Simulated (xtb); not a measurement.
**Geometry relaxation, with input and output: C$_{2}$H$_{6}$OS (part 1 of 5)**

The run: geometry relaxation of C$_{2}$H$_{6}$OS. Method and program: GFN0-xTB (xtb 6.7.1 later snapshot).

The input holds or restrains some coordinates. The geometry comes from this level: GFN2-xTB.

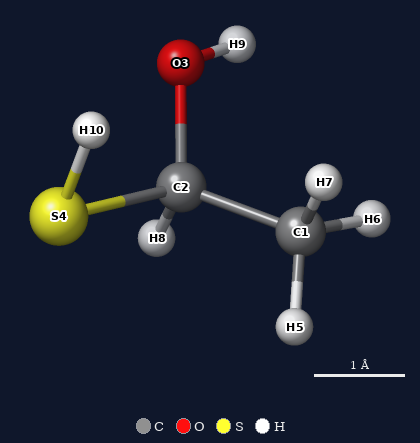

**Figure 1.** The input geometry (ball-and-stick view, seen at a tilt; atoms are numbered from 1 in the order of the input). Bond lengths as drawn: C–C 1.52 Å, C–H 1.09 to 1.10 Å, C–O 1.40 Å, C–S 1.83 Å, H–O 0.96 Å and H–S 1.33 Å.

## Results in brief

```json
{"quantity": "outcome", "value": "converged under the restraints of the input"}
{"quantity": "electrons treated", "value": "26"}
{"quantity": "total energy", "value": "−14.080816 hartree"}
{"quantity": "dispersion energy", "value": "−0.002213 hartree"}
{"quantity": "basis functions", "value": "34"}
{"quantity": "HOMO", "value": "−10.97 eV"}
{"quantity": "LUMO", "value": "−6.02 eV"}
{"quantity": "dipole moment", "value": "1.87 D"}
{"quantity": "hardware", "value": "1 thread of Arm Neoverse V2, 112 GiB of memory available, shared host"}
{"quantity": "peak memory", "value": "0.077 GiB"}
```

## Input file (geom.xyz)
```
10
C2H6OS
C     -0.887230     0.560600    -0.170890
C      0.133620    -0.551640     0.029190
O      0.902500    -0.381690     1.187080
S      1.312810    -0.619290    -1.367330
H     -1.405510     0.421890    -1.115520
H     -1.617360     0.549400     0.637960
H     -0.387410     1.527350    -0.178640
H     -0.361570    -1.532920     0.016180
H      0.339240    -0.450010     1.965820
H      1.970930     0.476310    -1.003830
```

## File detailed.inp
```
$constrain
   force constant=0.5
   dihedral: 10, 4, 2, 3, 130.5
$end
```

Run as:
```bash
xtb geom.xyz --gfn0 --input detailed.inp -o vtight -P 1 | tee geom.out
```

## The program's output
```
* xtb version 6.7.1
   ID    Z sym.   atoms
    1    6 C      1, 2
    2    8 O      3
    3   16 S      4
    4    1 H      5-10
constraining angle 10 4 2 3 to  130.5000000°, actual value:  -49.5273839°

           -------------------------------------------------
          |                Calculation Setup                |
           -------------------------------------------------

          program call               : xtb geom.xyz --gfn0 --input detailed.inp -o vtight -P 1
          coordinate file            : geom.xyz
          omp threads                :                     1

########################################################################
[WARNING] Please study the warnings concerning your input carefully
-1- prog_main_parseArguments: The use of '--gfn0' is discouraged, please use '--gfn 0' next time
########################################################################

           -------------------------------------------------
          |                 G F N 0 - x T B                 |
           -------------------------------------------------

      * Hamiltonian:
        H0-scaling (s, p, d)           2.000000    2.486800    2.270000
        zeta-weighting                 1.000000
      * Dispersion:
        s8                             2.850000
        a1                             0.800000
        a2                             4.600000
        s9                             0.000000
      * Repulsion:
        kExp                           1.500000
        rExp                           1.000000
      * Coulomb:
        alpha                          0.000000
        third order                    atomic
        anisotropic                    false
      * Polar bond correction:
        rad-shift                      0.053700
        strength                      -0.012900
        en-exp                         3.484700
        en-scale                       0.509700

          ...................................................
          :                      SETUP                      :
          :.................................................:
          :  # basis functions                  34          :
          :  # atomic orbitals                  33          :
          :  # shells                           21          :
          :  # electrons                        26          :
          :  electronic temp.          300.0000000     K    :
          :  accuracy                    1.0000000          :
          :  -> integral cutoff          0.2500000E+02      :
          :  -> integral neglect         0.1000000E-07      :
          ...................................................
  Checking positiv definite overlap ...  done.

         #    Occupation            Energy/Eh            Energy/eV
      -------------------------------------------------------------
         1        2.0000           -0.7468440             -20.3227
       ...           ...                  ...                  ...
         7        2.0000           -0.5299036             -14.4194
         8        2.0000           -0.5195227             -14.1369
         9        2.0000           -0.5060612             -13.7706
        10        2.0000           -0.4804044             -13.0725
        11        2.0000           -0.4543486             -12.3635
        12        2.0000           -0.4168281             -11.3425
        13        2.0000           -0.4041663             -10.9979 (HOMO)
        14                         -0.2201434              -5.9904 (LUMO)
        15                         -0.1678711              -4.5680
        16                         -0.1493112              -4.0630
        17                         -0.1403710              -3.8197
        18                         -0.1138116              -3.0970
       ...                                ...                  ...
        33                          0.7873537              21.4250
      -------------------------------------------------------------
                  HL-Gap            0.1840229 Eh            5.0075 eV
             Fermi-level            0.0000000 Eh            0.0000 eV

 EHT (total)                   0 d,  0 h,  0 min,  0.002 sec
 EHT setup                      ...        0 min,  0.000 sec (  1.966%)
 Coordination number            ...        0 min,  0.000 sec (  1.038%)
 EEQ model density              ...        0 min,  0.000 sec (  1.347%)
 D4 Dispersion                  ...        0 min,  0.000 sec (  4.489%)
 Integral evaluation            ...        0 min,  0.000 sec ( 25.991%)
 Cholesky factorization         ...        0 min,  0.000 sec (  2.327%)
 Zeroth order Hamiltonian       ...        0 min,  0.000 sec ( 16.562%)
 Gradient calculation           ...        0 min,  0.001 sec ( 39.440%)

         :::::::::::::::::::::::::::::::::::::::::::::::::::::
         ::                     SUMMARY                     ::
         :::::::::::::::::::::::::::::::::::::::::::::::::::::
         :: total energy             -13.077891870358 Eh    ::
         :: gradient norm              0.018840660306 Eh/a0 ::
         :: HOMO-LUMO gap              5.007517802800 eV    ::
         ::.................................................::
         :: H0 energy                -14.156340238863 Eh    ::
         :: repulsion energy           0.130192883927 Eh    ::
         :: electrostat energy        -0.037146027373 Eh    ::
         :: -> Gsolv                   0.000000000000 Eh    ::
         ::    -> Gsasa                0.000000000000 Eh    ::
         ::    -> Gshift               0.000000000000 Eh    ::
         :: dispersion energy         -0.002236663798 Eh    ::
         :: short-range corr.         -0.012361767145 Eh    ::
         :: add. restraining           0.999999942894 Eh    ::
         :: total charge               0.000000000000 e     ::
         :::::::::::::::::::::::::::::::::::::::::::::::::::::

      -----------------------------------------------------------
     |                   =====================                   |
     |                        A N C O P T                        |
     |                   =====================                   |
     |               Approximate Normal Coordinate               |
     |                Rational Function Optimizer                |
      -----------------------------------------------------------

          ...................................................
          :                      SETUP                      :
          :.................................................:
          :   optimization level         verytight          :
          :   max. optcycles                   200          :
          :   ANC micro-cycles                  20          :
          :   degrees of freedom                24          :
          :.................................................:
          :   RF solver                   davidson          :
          :   write xtbopt.log                true          :
          :   linear?                        false          :
          :   energy convergence         0.1000000E-06 Eh   :
          :   grad. convergence          0.2000000E-03 Eh/α :
          :   maximum RF displ.          1.0000000          :
          :   Hlow (freq-cutoff)         0.1000000E-01      :
          :   Hmax (freq-cutoff)         5.0000000          :
          :   S6 in model hess.         20.0000000          :
          ...................................................

generating ANC from exact Hessian ...
Using Lindh-Hessian (1995)
 Shifting diagonal of input Hessian by   0.28207451762756486
 Lowest  eigenvalues of input Hessian
    0.010000    0.000000    0.000000    0.000000    0.000000    0.000000
    0.000000    0.292110    0.295071    0.300365    0.304383    0.326106
    0.328182    0.340068    0.357552    0.365930    0.383896    0.415441
 Highest eigenvalues
    1.232435    1.382524    1.415375    1.440739    1.531936    1.792980

........................................................................
.............................. CYCLE    1 ..............................
........................................................................
     Diagonalization            ...        0 min,  0.000 sec
 * total energy  :   -13.0778919 Eh     change        0.0000000E+00 Eh
   gradient norm :     0.0188407 Eh/α   predicted     0.0000000E+00 (   0.00%)
   displ. norm   :     0.2151979 α      lambda       -0.1011265E-02
   maximum displ.:     0.2127502 α      in ANC's #1, #14, #7, ...

........................................................................
.............................. CYCLE    2 ..............................
........................................................................
     Diagonalization            ...        0 min,  0.000 sec
 * total energy  :   -13.0854669 Eh     change       -0.7575066E-02 Eh
   gradient norm :     0.0686203 Eh/α   predicted    -0.5290497E-03 ( -93.02%)
   displ. norm   :     0.9217203 α      lambda       -0.6003214E-01
   maximum displ.:     0.9212393 α      in ANC's #1, #14, #9, ...

........................................................................
.............................. CYCLE    3 ..............................
........................................................................
     Diagonalization            ...        0 min,  0.000 sec
 * total energy  :   -13.2260579 Eh     change       -0.1405910E+00 Eh
   gradient norm :     0.2815004 Eh/α   predicted    -0.5551679E-01 ( -60.51%)
   displ. norm   :     0.8960051 α      lambda       -0.1930919E+00
   maximum displ.:     0.8768287 α      in ANC's #1, #18, #5, ...

........................................................................
.............................. CYCLE    4 ..............................
........................................................................
     Diagonalization            ...        0 min,  0.000 sec
 * total energy  :   -13.3841249 Eh     change       -0.1580670E+00 Eh
   gradient norm :     0.3346594 Eh/α   predicted    -0.1740554E+00 (  10.11%)
   displ. norm   :     0.7990938 α      lambda       -0.2290741E+00
   maximum displ.:     0.4542271 α      in ANC's #18, #1, #23, ...

........................................................................
.............................. CYCLE    5 ..............................
........................................................................
     Diagonalization            ...        0 min,  0.000 sec
 * total energy  :   -13.5810009 Eh     change       -0.1968760E+00 Eh
   gradient norm :     0.2812346 Eh/α   predicted    -0.1876748E+00 (  -4.67%)
   displ. norm   :     0.8273547 α      lambda       -0.2203710E+00
   maximum displ.:     0.5687759 α      in ANC's #18, #23, #5, ...

........................................................................
.............................. CYCLE    6 ..............................
........................................................................
     Diagonalization            ...        0 min,  0.000 sec
 * total energy  :   -13.7594846 Eh     change       -0.1784838E+00 Eh
   gradient norm :     0.1940717 Eh/α   predicted    -0.1856091E+00 (   3.99%)
   displ. norm   :     0.7319023 α      lambda       -0.1334259E+00
   maximum displ.:     0.4576916 α      in ANC's #18, #1, #23, ...

........................................................................
.............................. CYCLE    7 ..............................
........................................................................
     Diagonalization            ...        0 min,  0.000 sec
 * total energy  :   -13.8557371 Eh     change       -0.9625251E-01 Eh
   gradient norm :     0.1506701 Eh/α   predicted    -0.1024498E+00 (   6.44%)
   displ. norm   :     0.5233208 α      lambda       -0.6122259E-01
   maximum displ.:     0.3594663 α      in ANC's #1, #18, #4, ...

........................................................................
.............................. CYCLE    8 ..............................
........................................................................
     Diagonalization            ...        0 min,  0.000 sec
 * total energy  :   -13.9013844 Eh     change       -0.4564725E-01 Eh
   gradient norm :     0.1667950 Eh/α   predicted    -0.3899465E-01 ( -14.57%)
   displ. norm   :     0.5273669 α      lambda       -0.5952876E-01
   maximum displ.:     0.2961065 α      in ANC's #1, #4, #9, ...

........................................................................
.............................. CYCLE    9 ..............................
........................................................................
     Diagonalization            ...        0 min,  0.000 sec
 * total energy  :   -13.9457824 Eh     change       -0.4439801E-01 Eh
   gradient norm :     0.1376682 Eh/α   predicted    -0.3804235E-01 ( -14.32%)
   displ. norm   :     0.5397818 α      lambda       -0.4863258E-01
   maximum displ.:     0.2695787 α      in ANC's #4, #9, #19, ...
```

The xtb run behind this (10 atoms in its input) took 0.09 s of wall time on one thread of Arm Neoverse V2. The machine was shared with other jobs.
